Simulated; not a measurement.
# Gap series from Mg(0001) / 3.5 Å vacuum / Mg(0001), part 2 of 2

Aim: how fast does the conductance fall with the vacuum gap, starting from Mg(0001) / 3.5 Å vacuum / Mg(0001)?

unnamed code; plane-wave DFT, r2SCAN, PAW files; density and current solved under bias between two reservoirs (Landauer), atoms on ideal sites.

So far, voltage drop at 0.25 V (V): step 2 (gap of 3.5 Å) 0.0879.

### Step 3. The sweep at 4.5 Å, gap 4.5 A, plane to plane

The gap changes to 4.5 Å.

The cell differs from the one that the last finished run ended in (c 64.393 → 65.393 Å).

File input.yaml:

```yaml
crystal:
  lattice:
    - [3.20927, 0.0, 0.0]
    - [-1.604635, 2.7793093476, 0.0]
    - [0.0, 0.0, 65.39297]
  atoms:
    - { symbol: Mg, position: [0.3333333333, 0.6666666667, 0.1070451457] }
    - { symbol: Mg, position: [0.6666666667, 0.3333333333, 0.1468837552] }
    - { symbol: Mg, position: [0.3333333333, 0.6666666667, 0.1867223648] }
    - { symbol: Mg, position: [0.6666666667, 0.3333333333, 0.2265609744] }
    - { symbol: Mg, position: [0.3333333333, 0.6666666667, 0.2663995839] }
    - { symbol: Mg, position: [0.6666666667, 0.3333333333, 0.3062381935] }
    - { symbol: Mg, position: [0.3333333333, 0.6666666667, 0.3460768031] }
    - { symbol: Mg, position: [0.6666666667, 0.3333333333, 0.3859154126] }
    - { symbol: Mg, position: [0.3333333333, 0.6666666667, 0.4257540222] }
    - { symbol: Mg, position: [0.6666666667, 0.3333333333, 0.4655926317] }
    - { symbol: Mg, position: [0.6666666667, 0.3333333333, 0.5344073683] }
    - { symbol: Mg, position: [0.3333333333, 0.6666666667, 0.5742459778] }
    - { symbol: Mg, position: [0.6666666667, 0.3333333333, 0.6140845874] }
    - { symbol: Mg, position: [0.3333333333, 0.6666666667, 0.6539231969] }
    - { symbol: Mg, position: [0.6666666667, 0.3333333333, 0.6937618065] }
    - { symbol: Mg, position: [0.3333333333, 0.6666666667, 0.7336004161] }
    - { symbol: Mg, position: [0.6666666667, 0.3333333333, 0.7734390256] }
    - { symbol: Mg, position: [0.3333333333, 0.6666666667, 0.8132776352] }
    - { symbol: Mg, position: [0.6666666667, 0.3333333333, 0.8531162448] }
    - { symbol: Mg, position: [0.3333333333, 0.6666666667, 0.8929548543] }
kpoints:
  mp_grid: { grid: [7, 7, 1] }
hamiltonian:
  xc: r2scan
scf:
  occupations: { method: fermi_dirac, width: 0.1 }
  max_iter: 80
output:
  current_voltage:
    leads: [[4, 6], [14, 16]]
    bias: [0.25, 0.5, 1.0]
    kmesh: [16, 16]
    de: 0.036
    electrode_ends: [9, 10]
  write_potential: true
  write_density: true
  volumetric_format: npy
```

Started as:

```console
$ dft run input.yaml --threads 8 --pin off --max-ram 14336MiB --backend cpu --events-out ev --progress --plain --runs-dir out
```

Numbers of over 12 decimals in the logs are rounded to 6 here.

The log of the run:

```text
[...]
Crystal: 20 atoms, lattice volume = 583.276 Å³
Basis set: ecut = 500 eV, 14729 PW (Γ), exchange–correlation on 96×96×1920 points (64 copies of the dense FFT grid, shifted against one another)
Bands: 120, of which v1, the nominal top of the filled ones, is band 100 counted from 1 (99 counted from 0)
Symmetry: 12 space group operations
[...]
k-points: 8 of 49 (time reversal used)
[...]
k-point 7: bands = [... 96 lower, 4.0702, 4.0711, 4.0982, 4.1385, 4.1502, 4.1780, 4.2254, 4.2308, ... 16 higher]
--- Current–voltage curve ---
[...]
electrodes : end at 30.45 and 34.95 Å
  density    : 161 bands, filled at a thermal energy of 1.000e-1 eV; current at 300 K
[...]
+0.25     3.2242e-6           3.1615e-6            3.2243e-6      8.3820e-10     +0.203           4.75e-3           37.5   7
[...]
At 0 V the conductance is 1.5109e-5 S, 1.6939e14 S/m².
[key lines of the parts left out:]
SCF converged after 7 iterations
Free energy (F): -38527.014826 eV
Fermi energy:    3.790685 eV
```

It took 5.1 min on 8 threads of Arm Neoverse V1, shared host; peak memory 5.4 GiB.

Numbers from this step:

```
free energy                               : -38527.0148 eV
energy at zero smearing                   : -38526.8754 eV
Fermi energy                              : 3.791 eV
conductance at 0 V                        : 1.69e14 S/m²
conductance at 0 V per cell               : 0.1950 G₀
current at 0.25 V                         : 3.22e-6 A
voltage drop at 0.25 V                    : 0.2034 V
current at 0.5 V                          : 5.41e-6 A
voltage drop at 0.5 V                     : 0.4131 V
current at 1 V                            : 9.76e-6 A
voltage drop at 1 V                       : 0.8340 V
I/V at the lowest positive bias, per cell : 0.1665 G₀
```

Cell area 8.920 Å². Current through one cell, I against bias:

```
bias (V)  current through one cell, I (μA)
   0.000                                 0
   0.250                              3.22
   0.500                              5.41
   1.000                              9.76
```

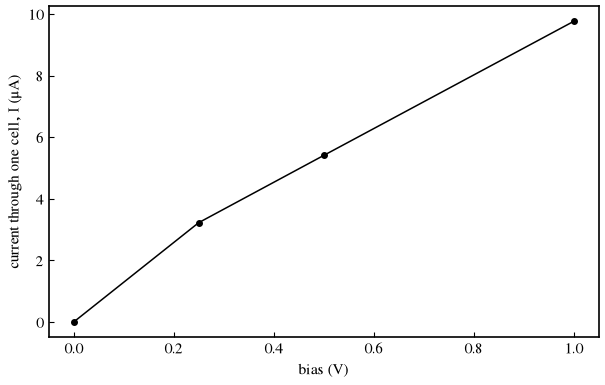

Current through one cell, I, plotted against bias.

I/V at 0.25 V is 0.1665 G0 per cell, against 0.5521 at 3.5 Å.

### Step 4. The sweep at 5.5 Å, gap 5.5 A, plane to plane

The gap changes to 5.5 Å.

The cell differs from the one that the last finished run ended in (c 65.393 → 66.393 Å).

File input.yaml:

```yaml
crystal:
  lattice:
    - [3.20927, 0.0, 0.0]
    - [-1.604635, 2.7793093476, 0.0]
    - [0.0, 0.0, 66.39297]
  atoms:
    - { symbol: Mg, position: [0.3333333333, 0.6666666667, 0.1054328493] }
    - { symbol: Mg, position: [0.6666666667, 0.3333333333, 0.1446714163] }
    - { symbol: Mg, position: [0.3333333333, 0.6666666667, 0.1839099832] }
    - { symbol: Mg, position: [0.6666666667, 0.3333333333, 0.2231485502] }
    - { symbol: Mg, position: [0.3333333333, 0.6666666667, 0.2623871172] }
    - { symbol: Mg, position: [0.6666666667, 0.3333333333, 0.3016256842] }
    - { symbol: Mg, position: [0.3333333333, 0.6666666667, 0.3408642511] }
    - { symbol: Mg, position: [0.6666666667, 0.3333333333, 0.3801028181] }
    - { symbol: Mg, position: [0.3333333333, 0.6666666667, 0.4193413851] }
    - { symbol: Mg, position: [0.6666666667, 0.3333333333, 0.4585799521] }
    - { symbol: Mg, position: [0.6666666667, 0.3333333333, 0.5414200479] }
    - { symbol: Mg, position: [0.3333333333, 0.6666666667, 0.5806586149] }
    - { symbol: Mg, position: [0.6666666667, 0.3333333333, 0.6198971819] }
    - { symbol: Mg, position: [0.3333333333, 0.6666666667, 0.6591357489] }
    - { symbol: Mg, position: [0.6666666667, 0.3333333333, 0.6983743158] }
    - { symbol: Mg, position: [0.3333333333, 0.6666666667, 0.7376128828] }
    - { symbol: Mg, position: [0.6666666667, 0.3333333333, 0.7768514498] }
    - { symbol: Mg, position: [0.3333333333, 0.6666666667, 0.8160900168] }
    - { symbol: Mg, position: [0.6666666667, 0.3333333333, 0.8553285837] }
    - { symbol: Mg, position: [0.3333333333, 0.6666666667, 0.8945671507] }
kpoints:
  mp_grid: { grid: [7, 7, 1] }
hamiltonian:
  xc: r2scan
scf:
  occupations: { method: fermi_dirac, width: 0.1 }
  max_iter: 80
output:
  current_voltage:
    leads: [[4, 6], [14, 16]]
    bias: [0.25, 0.5, 1.0]
    kmesh: [16, 16]
    de: 0.036
    electrode_ends: [9, 10]
  write_potential: true
  write_density: true
  volumetric_format: npy
```

The log of the run:

```text
[...]
Crystal: 20 atoms, lattice volume = 592.196 Å³
Basis set: ecut = 500 eV, 14973 PW (Γ), exchange–correlation on 96×96×1944 points (64 copies of the dense FFT grid, shifted against one another)
Bands: 120, of which v1, the nominal top of the filled ones, is band 100 counted from 1 (99 counted from 0)
Symmetry: 12 space group operations
[...]
k-points: 8 of 49 (time reversal used)
[...]
--- Current–voltage curve ---
[...]
electrodes : end at 30.45 and 35.95 Å
  density    : 162 bands, filled at a thermal energy of 1.000e-1 eV; current at 300 K
[...]
+0.5     1.2091e-6           1.1268e-6            1.2091e-6      1.1980e-10     +0.479           9.71e-3           35.3   8
        +1     2.3704e-6           2.2740e-6            2.3703e-6      9.5300e-10     +0.959           1.95e-2           44.3   8
  At 0 V the conductance is 3.1833e-6 S, 3.5689e13 S/m².
[key lines of the parts left out:]
SCF converged after 7 iterations
Free energy (F): -38526.940162 eV
Fermi energy:    3.678043 eV
```

Elapsed: 5.1 min, on 8 threads; peak memory 5.5 GiB; 34 min of CPU time.

This step gave:

```
free energy                               : -38526.9402 eV
energy at zero smearing                   : -38526.7991 eV
Fermi energy                              : 3.678 eV
conductance at 0 V                        : 3.57e13 S/m²
conductance at 0 V per cell               : 0.04108 G₀
current at 0.25 V                         : 7.04e-7 A
voltage drop at 0.25 V                    : 0.2390 V
current at 0.5 V                          : 1.21e-6 A
voltage drop at 0.5 V                     : 0.4792 V
current at 1 V                            : 2.37e-6 A
voltage drop at 1 V                       : 0.9587 V
I/V at the lowest positive bias, per cell : 0.03634 G₀
```

Cell area 8.920 Å². Table of current through one cell, I by bias:

```
bias (V)  current through one cell, I (μA)
   0.000                                 0
   0.250                             0.704
   0.500                              1.21
   1.000                              2.37
```

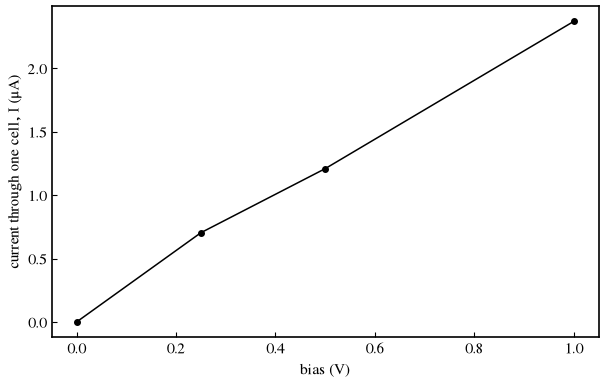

Current through one cell, I, plotted against bias.

I/V at 0.25 V is 0.03634 G0 per cell, against 0.1665 at 4.5 Å.

### Step 5. The sweep at 6.5 Å, gap 6.5 A, plane to plane

The gap changes to 6.5 Å.

The cell differs from the one that the last finished run ended in (c 66.393 → 67.393 Å).

File input.yaml:

```yaml
crystal:
  lattice:
    - [3.20927, 0.0, 0.0]
    - [-1.604635, 2.7793093476, 0.0]
    - [0.0, 0.0, 67.39297]
  atoms:
    - { symbol: Mg, position: [0.3333333333, 0.6666666667, 0.1038684005] }
    - { symbol: Mg, position: [0.6666666667, 0.3333333333, 0.1425247322] }
    - { symbol: Mg, position: [0.3333333333, 0.6666666667, 0.1811810638] }
    - { symbol: Mg, position: [0.6666666667, 0.3333333333, 0.2198373955] }
    - { symbol: Mg, position: [0.3333333333, 0.6666666667, 0.2584937272] }
    - { symbol: Mg, position: [0.6666666667, 0.3333333333, 0.2971500588] }
    - { symbol: Mg, position: [0.3333333333, 0.6666666667, 0.3358063905] }
    - { symbol: Mg, position: [0.6666666667, 0.3333333333, 0.3744627222] }
    - { symbol: Mg, position: [0.3333333333, 0.6666666667, 0.4131190538] }
    - { symbol: Mg, position: [0.6666666667, 0.3333333333, 0.4517753855] }
    - { symbol: Mg, position: [0.6666666667, 0.3333333333, 0.5482246145] }
    - { symbol: Mg, position: [0.3333333333, 0.6666666667, 0.5868809462] }
    - { symbol: Mg, position: [0.6666666667, 0.3333333333, 0.6255372778] }
    - { symbol: Mg, position: [0.3333333333, 0.6666666667, 0.6641936095] }
    - { symbol: Mg, position: [0.6666666667, 0.3333333333, 0.7028499412] }
    - { symbol: Mg, position: [0.3333333333, 0.6666666667, 0.7415062728] }
    - { symbol: Mg, position: [0.6666666667, 0.3333333333, 0.7801626045] }
    - { symbol: Mg, position: [0.3333333333, 0.6666666667, 0.8188189362] }
    - { symbol: Mg, position: [0.6666666667, 0.3333333333, 0.8574752678] }
    - { symbol: Mg, position: [0.3333333333, 0.6666666667, 0.8961315995] }
kpoints:
  mp_grid: { grid: [7, 7, 1] }
hamiltonian:
  xc: r2scan
scf:
  occupations: { method: fermi_dirac, width: 0.1 }
  max_iter: 80
output:
  current_voltage:
    leads: [[4, 6], [14, 16]]
    bias: [0.25, 0.5, 1.0]
    kmesh: [16, 16]
    de: 0.036
    electrode_ends: [9, 10]
  write_potential: true
  write_density: true
  volumetric_format: npy
```

The log of the run:

```text
[...]
Crystal: 20 atoms, lattice volume = 601.115 Å³
Basis set: ecut = 500 eV, 15179 PW (Γ), exchange–correlation on 96×96×2000 points (64 copies of the dense FFT grid, shifted against one another)
Bands: 120, of which v1, the nominal top of the filled ones, is band 100 counted from 1 (99 counted from 0)
Symmetry: 12 space group operations
[...]
k-points: 8 of 49 (time reversal used)
[...]
k-point 2: bands = [... 96 lower, 1.9439, 1.9595, 2.9145, 2.9534, 3.5277, 3.5783, 4.7262, 4.7880, ... 16 higher]
  k-point 7: bands = [... 96 lower, 3.8492, 3.8493, 3.9041, 3.9072, 3.9355, 3.9381, 4.0070, 4.0073, ... 16 higher]
--- Current–voltage curve ---
[...]
electrodes : end at 30.45 and 36.95 Å
  density    : 163 bands, filled at a thermal energy of 1.000e-1 eV; current at 300 K
[...]
At 0 V the conductance is 5.8383e-7 S, 6.5455e12 S/m².
[key lines of the parts left out:]
SCF converged after 7 iterations
Free energy (F): -38526.912845 eV
Fermi energy:    3.569402 eV
```

It took 5.3 min on 8 threads; peak memory 5.6 GiB; 35 min of CPU time.

Numbers from this step:

```
free energy                               : -38526.9128 eV
energy at zero smearing                   : -38526.7709 eV
Fermi energy                              : 3.569 eV
conductance at 0 V                        : 6.55e12 S/m²
conductance at 0 V per cell               : 0.007535 G₀
current at 0.25 V                         : 1.34e-7 A
voltage drop at 0.25 V                    : 0.2471 V
current at 0.5 V                          : 2.42e-7 A
voltage drop at 0.5 V                     : 0.4944 V
current at 1 V                            : 4.81e-7 A
voltage drop at 1 V                       : 0.9888 V
I/V at the lowest positive bias, per cell : 0.006937 G₀
```

Cell area 8.920 Å². Current through one cell, I against bias:

```
bias (V)  current through one cell, I (nA)
   0.000                                 0
   0.250                               134
   0.500                               242
   1.000                               481
```

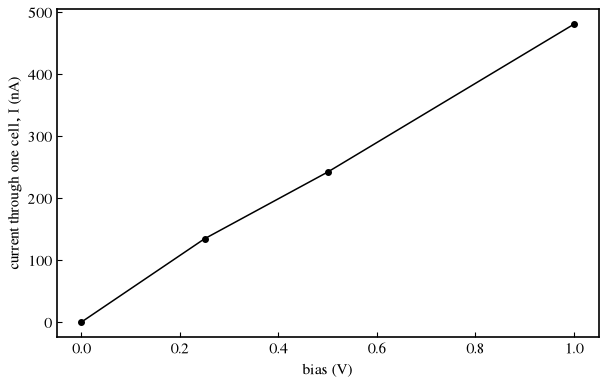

Current through one cell, I, plotted against bias.

I/V at 0.25 V is 0.006937 G0 per cell, against 0.03634 at 5.5 Å.

By hand for the two widest gaps: β = ln(0.0363/0.00694) / (6.5 − 5.5) Å = 1.66 Å⁻¹, and ħ²β²/8m = 0.9525 eV Å² × β² = 2.61 eV.

### Step 6. The ladder

Times are for 8 threads of Arm Neoverse V1, shared host. The series side by side:

```
no.  gap (A, plane to plane)  I/V at the lowest positive bias, per cell (G₀)  current at 0.25 V (A)  current at 0.5 V (A)     time  memory (GiB)
  1                      3.5                                          0.5521                1.07e-5               1.99e-5    5 min           5.6
  2                      4.5                                          0.1665                3.22e-6               5.41e-6  5.1 min           5.4
  3                      5.5                                         0.03634                7.04e-7               1.21e-6  5.1 min           5.5
  4                      6.5                                        0.006937                1.34e-7               2.42e-7  5.3 min           5.6
```

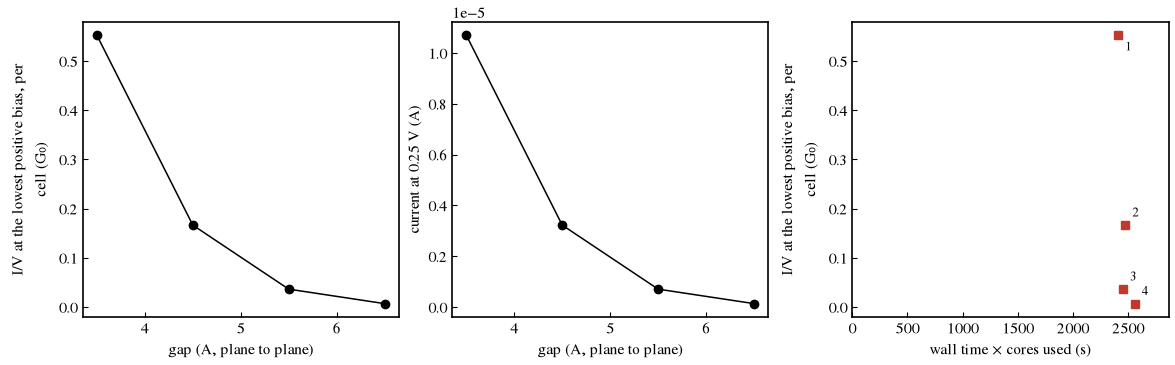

The series as plots; the last panel sets the first result against cost, with the runs numbered as in the table.

The runs together. Table of transmission per spin at 0 V, zone mean by energy, zero at the Fermi level:

```
energy (eV)    3.5    4.5     5.5      6.5
     -0.288  0.522  0.155  0.0297  0.00489
     -0.252  0.555  0.164  0.0315  0.00524
     -0.216  0.568  0.171  0.0331  0.00558
     -0.180  0.597  0.178  0.0347  0.00591
     -0.144  0.608  0.183  0.0360  0.00621
     -0.108  0.579  0.180  0.0369  0.00648
     -0.072  0.580  0.187  0.0385  0.00685
     -0.036  0.589  0.193  0.0402  0.00723
      0.000  0.596  0.198  0.0416  0.00758
      0.036  0.612  0.200  0.0423  0.00785
      0.072  0.603  0.191  0.0421  0.00808
      0.108  0.588  0.188  0.0427  0.00835
      0.144  0.582  0.191  0.0429  0.00860
      0.180  0.594  0.205  0.0469  0.00920
      0.216  0.604  0.209  0.0669   0.0120
      0.252  0.668  0.239  0.0524   0.0104
      0.288  0.683  0.232  0.0530   0.0109
```

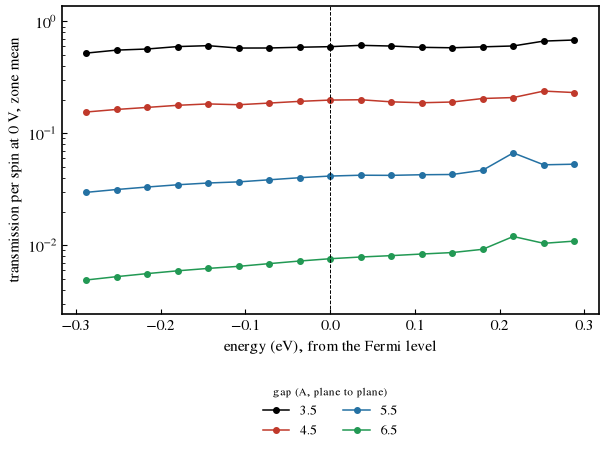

Transmission per spin at 0 V, zone mean against energy.

### Step 7. What came out

- I/V at 0.25 V, gap 3.5 Å: 0.5521 G0 per cell
- I/V at 0.25 V, gap 4.5 Å: 0.1665 G0 per cell
- I/V at 0.25 V, gap 5.5 Å: 0.03634 G0 per cell
- I/V at 0.25 V, gap 6.5 Å: 0.006937 G0 per cell
- decay constant β over all gaps: 1.47 Å⁻¹
- decay constant β between the two widest gaps: 1.66 Å⁻¹
- apparent barrier ħ²β²/8m from the widest gaps: 2.61 eV

In words: Between the two widest gaps the current (at 0.25 V) falls by a factor of 5.2 per ångström (β = 1.7 Å⁻¹), an apparent barrier of 2.6 eV. The gaps are counted from plane to plane of nuclei. Over all gaps β is 1.5 Å⁻¹, lower, since the current saturates towards contact (0.55 G0 per cell at 3.5 Å). An apparent barrier under the work function is expected while the two surface potentials overlap. At 1 V the share of the bias that falls between the cuts in the two leads rises from 41 % at 3.5 Å to 98.9 % at 6.5 Å. On every other k-point the current at 4.5 Å differs by up to 7.4 % (at 0.5 V), a sign, though no proof, that the mesh serves.

[Logs are printed without paths, hosts, clocks, repeated set-up lines and the standing remarks that a program may print on its own settings, such as how far it seeks lower states.]

[Hosts, paths, dates, database ids (printed as entryN), source tags and the programs' standing remarks are cut or masked in the printed files.]
